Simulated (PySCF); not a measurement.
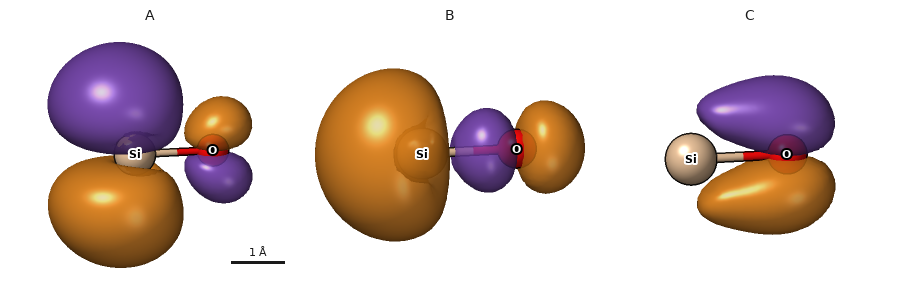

SiO (charge +1, doublet). Three frontier α-spin orbitals, each drawn at the value that holds 80 % of its norm (orange and purple are the two phases), in no order; of a degenerate pair one member is drawn.

Method: PBE0/def2-TZVPPD, non-relativistic Hamiltonian with scalar-relativistic core potentials where named, at a bond length of 1.521 Å in PySCF.

> Label each orbital by symmetry, say whether it is occupied, and order them by energy.

Orbital B: σ, occupied in this spin, −18.30 eV; mainly on Si (70 %).
Orbital C: π, occupied in this spin, −18.18 eV; mainly on O (80 %).
Orbital A: π, empty in this spin, −9.93 eV; mainly on Si (90 %).
